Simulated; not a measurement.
Run report: SiH4SOF2, nudged elastic band (part 1 of 2)

- system: SiH4SOF2
- method: RHF/def2-mTZVP

The run did not end well. It belongs to a series of runs on one base structure; here: band between the two ends.

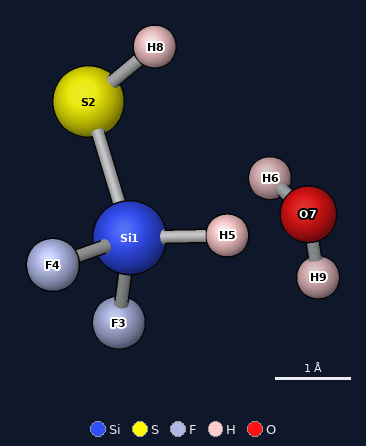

The starting structure (ball-and-stick view, seen at a tilt; atoms are numbered from 1 in the order of the input).

**What the run reported**

```tsv
quantity	value
outcome	not converged
barrier, forward (band not converged)	1.415 eV
barrier, backward	2.167 eV
hardware	2 threads of AMD EPYC (Zen 3), 24 GiB of memory available, shared host
wall time	6.7 min (CPU time 13 min)
peak memory	0.27 GiB
```

The run did not converge: “NEB band did not converge after 60 iterations: max|band force component| = 1.32e-1 eV/Å (threshold 5.0e-2); raise `neb.max_iterations` in a new run, which can start from the last band evaluated (`neb.initial_path`, with `crystal.atoms` and `neb.final_atoms` set to its first and last images), add images, or start from endpoints closer to local minima …” Its last values are not results.

**Input**
```yaml
crystal:
  periodic: [false, false, false]
  atoms:
    - { symbol: Si, position_ang: [0.390538, 1.147281, 0.153487] }
    - { symbol: S, position_ang: [1.781709, -0.369109, 0.697396] }
    - { symbol: F, position_ang: [0.190464, 1.092832, -1.401928] }
    - { symbol: F, position_ang: [1.011475, 2.565427, 0.424169] }
    - { symbol: H, position_ang: [-0.863094, 1.068508, 0.874177] }
    - { symbol: H, position_ang: [-0.592473, -2.027665, -0.722718] }
    - { symbol: O, position_ang: [-1.348817, -1.492384, -0.528826] }
    - { symbol: H, position_ang: [1.197477, -0.651911, 1.866909] }
    - { symbol: H, position_ang: [-1.767279, -1.333079, -1.362665] }
basis:
  gaussian: { orbitals: def2-mTZVP }
hamiltonian:
  xc: hf
neb:
  order_check: false
  images: 5
  f_tol: 0.05
  max_iterations: 60
  final_atoms:
    - { symbol: Si, position_ang: [-0.58812619, 1.61786262, -0.51548811] }
    - { symbol: S, position_ang: [1.66707345, -2.79026418, 1.28868997] }
    - { symbol: F, position_ang: [-2.1329551, 1.79945249, -0.71564452] }
    - { symbol: F, position_ang: [0.08159806, 2.45647081, -1.65858855] }
    - { symbol: H, position_ang: [-0.18371092, 2.1166853, 0.78247571] }
    - { symbol: H, position_ang: [1.08494158, -1.67274492, 0.84246752] }
    - { symbol: O, position_ang: [-0.18249195, 0.06595645, -0.63768469] }
    - { symbol: H, position_ang: [0.62039814, -3.15872627, 2.0322784] }
    - { symbol: H, position_ang: [-0.36672707, -0.4347923, -1.41850473] }
  initial_path:
    images:
      - { positions_ang: [[0.390538, 1.147281, 0.153487], [1.781709, -0.369109, 0.697396], [0.190464, 1.092832, -1.401928], [1.011475, 2.565427, 0.424169], [-0.863094, 1.068508, 0.874177], [-0.592473, -2.027665, -0.722718], [-1.348817, -1.492384, -0.528826], [1.197477, -0.651911, 1.866909], [-1.767279, -1.333079, -1.362665]] }
      - { positions_ang: [[0.23005808, 1.06805582, 0.0831587], [1.70931742, -0.54430398, 0.64673478], [0.06267318, 1.1174326, -1.47716493], [0.99605623, 2.40725483, 0.36098258], [-0.93660354, 1.09229288, 0.89877119], [-0.3965061, -1.85142228, -0.5067403], [-1.25255005, -1.28833721, -0.49464722], [1.1814805, -0.75536056, 1.84625492], [-1.59392571, -1.24571211, -1.35734873]] }
      - { positions_ang: [[0.06957815, 0.98883065, 0.0128304], [1.63692583, -0.71949897, 0.59607357], [-0.06511764, 1.14203321, -1.55240186], [0.98063747, 2.24908267, 0.29779615], [-1.01011309, 1.11607776, 0.92336538], [-0.2005392, -1.67517955, -0.2907626], [-1.15628311, -1.08429041, -0.46046843], [1.16548399, -0.85881013, 1.82560085], [-1.42057241, -1.15834523, -1.35203246]] }
      - { positions_ang: [[-0.09090177, 0.90960547, -0.05749789], [1.56453425, -0.89469395, 0.54541235], [-0.19290845, 1.16663381, -1.6276388], [0.9652187, 2.0909105, 0.23460973], [-1.08362263, 1.13986264, 0.94795958], [-0.0045723, -1.49893683, -0.0747849], [-1.06001616, -0.88024362, -0.42628965], [1.14948749, -0.96225969, 1.80494677], [-1.24721912, -1.07097834, -1.34671619]] }
      - { positions_ang: [[-0.25664324, 1.14569119, -0.2101613], [1.59871398, -1.52655069, 0.79317156], [-0.83959067, 1.37757337, -1.3236407], [0.67067849, 2.21276394, -0.39645636], [-0.78365206, 1.46547019, 0.89279829], [0.35859899, -1.55687286, 0.2309659], [-0.76750809, -0.5648436, -0.49675466], [0.97312437, -1.69441522, 1.88072398], [-0.95372177, -0.85891633, -1.3706457]] }
      - { positions_ang: [[-0.42238472, 1.3817769, -0.3628247], [1.63289372, -2.15840743, 1.04093077], [-1.48627289, 1.58851293, -1.01964261], [0.37613827, 2.33461737, -1.02752246], [-0.48368149, 1.79107775, 0.837637], [0.72177029, -1.61480889, 0.53671671], [-0.47500002, -0.24944357, -0.56721967], [0.79676126, -2.42657075, 1.95650119], [-0.66022442, -0.64685431, -1.39457522]] }
      - { positions_ang: [[-0.58812619, 1.61786262, -0.51548811], [1.66707345, -2.79026418, 1.28868997], [-2.1329551, 1.79945249, -0.71564452], [0.08159806, 2.45647081, -1.65858855], [-0.18371092, 2.1166853, 0.78247571], [1.08494158, -1.67274492, 0.84246752], [-0.18249195, 0.06595645, -0.63768469], [0.62039814, -3.15872627, 2.0322784], [-0.36672707, -0.4347923, -1.41850473]] }
```

Launch command:
```bash
dft run input.yaml --threads 2 --pin off --max-ram 3072MiB --backend cpu --events-out ev --progress --plain --runs-dir out
```

**What the program printed**
```
Engine: dft, x86_64-unknown-linux-gnu
Functional definition: HF
  exchange = exact_x
  correlation = 0
1131 factors; integrals over basis functions are off by at most 5.0e-4 eV
mean field evaluation 1: about -26195.2263 eV, gradient 4.8e1 eV
mean field evaluation 2: about -26195.3351 eV, gradient 4.9e1 eV
mean field evaluation 4: about -26199.4965 eV, gradient 2.8e0 eV
mean field evaluation 8: about -26199.5375 eV, gradient 1.9e-1 eV
mean field -26199.53767473 eV, -962.8152508618 hartree, gradient 3.7e-5 eV, S^2 0.000000; 0 other end points of the search recorded, 0 dependent functions left out
the calculation of the forces begins
reference -26199.53767473 eV, -962.8152508618 hartree; 30, 30 occupied and 88, 88 virtual orbitals, 1131 factors
1127 factors; integrals over basis functions are off by at most 6.1e-4 eV
mean field evaluation 16: about -26200.2510 eV, gradient 2.9e0 eV
mean field -26200.29009582 eV, -962.8429018268 hartree, gradient 6.7e-5 eV, S^2 0.000000; 0 other end points of the search recorded, 0 dependent functions left out
[... from here on the field's lines of each further geometry are left out, up to the last ...]
NEB iter   1: max|band force component| = 2.759e1 eV/Å  barrier→ = 6.9933 eV  barrier← = 7.7457 eV  Δτ_max = 0.2000 Å  (257 SCF iters)
NEB iter   2: max|band force component| = 1.065e1 eV/Å  barrier→ = 2.2974 eV  barrier← = 3.0498 eV  Δτ_max = 0.2000 Å  (186 SCF iters)
NEB iter   3: max|band force component| = 4.255e0 eV/Å  barrier→ = 2.1856 eV  barrier← = 2.9380 eV  Δτ_max = 0.2000 Å  (186 SCF iters)
NEB iter   4: max|band force component| = 4.082e0 eV/Å  barrier→ = 1.6919 eV  barrier← = 2.4443 eV  Δτ_max = 0.2000 Å  (186 SCF iters)
NEB iter   5: max|band force component| = 2.181e0 eV/Å  barrier→ = 1.6498 eV  barrier← = 2.4022 eV  Δτ_max = 0.2000 Å  (186 SCF iters)
NEB iter   6: max|band force component| = 2.845e0 eV/Å  barrier→ = 1.6855 eV  barrier← = 2.4379 eV  Δτ_max = 0.1007 Å  (185 SCF iters)
NEB iter   7: max|band force component| = 9.441e-1 eV/Å  barrier→ = 1.6148 eV  barrier← = 2.3672 eV  Δτ_max = 0.2000 Å  (184 SCF iters)
NEB iter   8: max|band force component| = 9.492e-1 eV/Å  barrier→ = 1.4438 eV  barrier← = 2.1963 eV  Δτ_max = 0.1987 Å  (184 SCF iters)
NEB iter   9: max|band force component| = 1.028e0 eV/Å  barrier→ = 1.2065 eV  barrier← = 1.9589 eV  Δτ_max = 0.1009 Å  (185 SCF iters)
NEB iter  10: max|band force component| = 9.389e-1 eV/Å  barrier→ = 1.0760 eV  barrier← = 1.8284 eV  Δτ_max = 0.1007 Å  (175 SCF iters)
NEB iter  11: max|band force component| = 9.802e-1 eV/Å  barrier→ = 1.0097 eV  barrier← = 1.7621 eV  Δτ_max = 0.1001 Å  (185 SCF iters)
NEB iter  12: max|band force component| = 7.053e-1 eV/Å  barrier→ = 0.9938 eV  barrier← = 1.7462 eV  Δτ_max = 0.1016 Å  (185 SCF iters)
NEB iter  13: max|band force component| = 6.091e-1 eV/Å  barrier→ = 1.0094 eV  barrier← = 1.7618 eV  Δτ_max = 0.1003 Å  (187 SCF iters)
NEB iter  14: max|band force component| = 9.914e-1 eV/Å  barrier→ = 1.0171 eV  barrier← = 1.7696 eV  Δτ_max = 0.0503 Å  (184 SCF iters)
NEB iter  15: max|band force component| = 4.243e-1 eV/Å  barrier→ = 0.9742 eV  barrier← = 1.7266 eV  CI = image 2  Δτ_max = 0.0980 Å  (185 SCF iters)
NEB iter  16: max|band force component| = 4.348e-1 eV/Å  barrier→ = 0.9597 eV  barrier← = 1.7121 eV  CI = image 2  Δτ_max = 0.0504 Å  (176 SCF iters)
NEB iter  17: max|band force component| = 5.471e-1 eV/Å  barrier→ = 0.9669 eV  barrier← = 1.7193 eV  CI = image 2  Δτ_max = 0.0252 Å  (173 SCF iters)
NEB iter  18: max|band force component| = 5.714e-1 eV/Å  barrier→ = 0.9699 eV  barrier← = 1.7223 eV  CI = image 2  Δτ_max = 0.0503 Å  (167 SCF iters)
NEB iter  19: max|band force component| = 4.898e-1 eV/Å  barrier→ = 0.9764 eV  barrier← = 1.7289 eV  CI = image 2  Δτ_max = 0.1010 Å  (175 SCF iters)
NEB iter  20: max|band force component| = 3.810e-1 eV/Å  barrier→ = 0.9827 eV  barrier← = 1.7352 eV  CI = image 2  Δτ_max = 0.1448 Å  (176 SCF iters)
NEB iter  21: max|band force component| = 3.194e-1 eV/Å  barrier→ = 0.9898 eV  barrier← = 1.7423 eV  CI = image 2  Δτ_max = 0.1020 Å  (173 SCF iters)
NEB iter  22: max|band force component| = 2.463e-1 eV/Å  barrier→ = 0.9775 eV  barrier← = 1.7299 eV  CI = image 2  Δτ_max = 0.0439 Å  (175 SCF iters)
NEB iter  23: max|band force component| = 2.048e-1 eV/Å  barrier→ = 0.9715 eV  barrier← = 1.7239 eV  CI = image 2  Δτ_max = 0.0500 Å  (178 SCF iters)
NEB iter  24: max|band force component| = 1.472e-1 eV/Å  barrier→ = 0.9689 eV  barrier← = 1.7213 eV  CI = image 2  Δτ_max = 0.0475 Å  (164 SCF iters)
NEB iter  25: max|band force component| = 1.667e-1 eV/Å  barrier→ = 0.9686 eV  barrier← = 1.7210 eV  CI = image 2  Δτ_max = 0.0277 Å  (157 SCF iters)
NEB iter  26: max|band force component| = 2.968e-1 eV/Å  barrier→ = 0.9726 eV  barrier← = 1.7250 eV  CI = image 2  Δτ_max = 0.0509 Å  (167 SCF iters)
NEB iter  27: max|band force component| = 2.410e-1 eV/Å  barrier→ = 0.9787 eV  barrier← = 1.7311 eV  CI = image 2  Δτ_max = 0.0522 Å  (165 SCF iters)
NEB iter  28: max|band force component| = 3.633e-1 eV/Å  barrier→ = 0.9781 eV  barrier← = 1.7305 eV  CI = image 2  Δτ_max = 0.0261 Å  (166 SCF iters)
NEB iter  29: max|band force component| = 3.220e-1 eV/Å  barrier→ = 0.9752 eV  barrier← = 1.7277 eV  CI = image 2  Δτ_max = 0.0371 Å  (167 SCF iters)
NEB iter  30: max|band force component| = 1.377e-1 eV/Å  barrier→ = 0.9723 eV  barrier← = 1.7247 eV  CI = image 2  Δτ_max = 0.0522 Å  (165 SCF iters)
NEB iter  31: max|band force component| = 8.747e-2 eV/Å  barrier→ = 0.9675 eV  barrier← = 1.7199 eV  CI = image 2  Δτ_max = 0.0522 Å  (165 SCF iters)
NEB iter  32: max|band force component| = 2.418e-1 eV/Å  barrier→ = 0.9724 eV  barrier← = 1.7248 eV  CI = image 2  Δτ_max = 0.0262 Å  (166 SCF iters)
NEB iter  33: max|band force component| = 2.138e-1 eV/Å  barrier→ = 0.9734 eV  barrier← = 1.7258 eV  CI = image 2  Δτ_max = 0.0524 Å  (158 SCF iters)
NEB iter  34: max|band force component| = 1.533e-1 eV/Å  barrier→ = 0.9774 eV  barrier← = 1.7298 eV  CI = image 2  Δτ_max = 0.0523 Å  (166 SCF iters)
NEB iter  35: max|band force component| = 2.524e-1 eV/Å  barrier→ = 0.9813 eV  barrier← = 1.7338 eV  CI = image 2  Δτ_max = 0.0524 Å  (166 SCF iters)
NEB iter  36: max|band force component| = 4.688e-1 eV/Å  barrier→ = 0.9910 eV  barrier← = 1.7434 eV  CI = image 2  Δτ_max = 0.0524 Å  (165 SCF iters)
NEB iter  37: max|band force component| = 5.926e-1 eV/Å  barrier→ = 0.9995 eV  barrier← = 1.7519 eV  CI = image 2  Δτ_max = 0.1056 Å  (165 SCF iters)
NEB iter  38: max|band force component| = 1.715e0 eV/Å  barrier→ = 1.0835 eV  barrier← = 1.8359 eV  CI = image 2  Δτ_max = 0.0520 Å  (176 SCF iters)
NEB iter  39: max|band force component| = 2.198e0 eV/Å  barrier→ = 1.1587 eV  barrier← = 1.9112 eV  CI = image 2  Δτ_max = 0.1041 Å  (176 SCF iters)
NEB iter  40: max|band force component| = 2.328e0 eV/Å  barrier→ = 1.3169 eV  barrier← = 2.0693 eV  CI = image 2  Δτ_max = 0.1964 Å  (166 SCF iters)
NEB iter  41: max|band force component| = 2.124e0 eV/Å  barrier→ = 1.4107 eV  barrier← = 2.1632 eV  CI = image 2  Δτ_max = 0.1427 Å  (175 SCF iters)
NEB iter  42: max|band force component| = 1.871e0 eV/Å  barrier→ = 1.4773 eV  barrier← = 2.2297 eV  CI = image 2  Δτ_max = 0.1524 Å  (166 SCF iters)
NEB iter  43: max|band force component| = 6.244e-1 eV/Å  barrier→ = 1.4841 eV  barrier← = 2.2365 eV  CI = image 2  Δτ_max = 0.0533 Å  (176 SCF iters)
NEB iter  44: max|band force component| = 7.673e-1 eV/Å  barrier→ = 1.4727 eV  barrier← = 2.2251 eV  CI = image 2  Δτ_max = 0.0268 Å  (165 SCF iters)
NEB iter  45: max|band force component| = 5.828e-1 eV/Å  barrier→ = 1.4686 eV  barrier← = 2.2210 eV  CI = image 2  Δτ_max = 0.0352 Å  (157 SCF iters)
NEB iter  46: max|band force component| = 5.470e-1 eV/Å  barrier→ = 1.4592 eV  barrier← = 2.2117 eV  CI = image 2  Δτ_max = 0.0433 Å  (165 SCF iters)
NEB iter  47: max|band force component| = 4.718e-1 eV/Å  barrier→ = 1.4570 eV  barrier← = 2.2094 eV  CI = image 2  Δτ_max = 0.0482 Å  (168 SCF iters)
NEB iter  48: max|band force component| = 5.117e-1 eV/Å  barrier→ = 1.4523 eV  barrier← = 2.2047 eV  CI = image 2  Δτ_max = 0.0242 Å  (157 SCF iters)
NEB iter  49: max|band force component| = 4.795e-1 eV/Å  barrier→ = 1.4470 eV  barrier← = 2.1994 eV  CI = image 2  Δτ_max = 0.0240 Å  (157 SCF iters)
NEB iter  50: max|band force component| = 4.251e-1 eV/Å  barrier→ = 1.4443 eV  barrier← = 2.1968 eV  CI = image 2  Δτ_max = 0.0278 Å  (164 SCF iters)
NEB iter  51: max|band force component| = 3.031e-1 eV/Å  barrier→ = 1.4316 eV  barrier← = 2.1840 eV  CI = image 2  Δτ_max = 0.0254 Å  (167 SCF iters)
NEB iter  52: max|band force component| = 2.315e-1 eV/Å  barrier→ = 1.4256 eV  barrier← = 2.1780 eV  CI = image 2  Δτ_max = 0.0233 Å  (168 SCF iters)
NEB iter  53: max|band force component| = 1.466e-1 eV/Å  barrier→ = 1.4230 eV  barrier← = 2.1754 eV  CI = image 2  Δτ_max = 0.0145 Å  (157 SCF iters)
NEB iter  54: max|band force component| = 1.143e-1 eV/Å  barrier→ = 1.4217 eV  barrier← = 2.1741 eV  CI = image 2  Δτ_max = 0.0077 Å  (157 SCF iters)
NEB iter  55: max|band force component| = 7.841e-2 eV/Å  barrier→ = 1.4205 eV  barrier← = 2.1730 eV  CI = image 2  Δτ_max = 0.0230 Å  (145 SCF iters)
NEB iter  56: max|band force component| = 1.481e-1 eV/Å  barrier→ = 1.4207 eV  barrier← = 2.1731 eV  CI = image 2  Δτ_max = 0.0115 Å  (149 SCF iters)
NEB iter  57: max|band force component| = 1.387e-1 eV/Å  barrier→ = 1.4199 eV  barrier← = 2.1724 eV  CI = image 2  Δτ_max = 0.0230 Å  (157 SCF iters)
NEB iter  58: max|band force component| = 2.101e-1 eV/Å  barrier→ = 1.4195 eV  barrier← = 2.1720 eV  CI = image 2  Δτ_max = 0.0171 Å  (149 SCF iters)
```
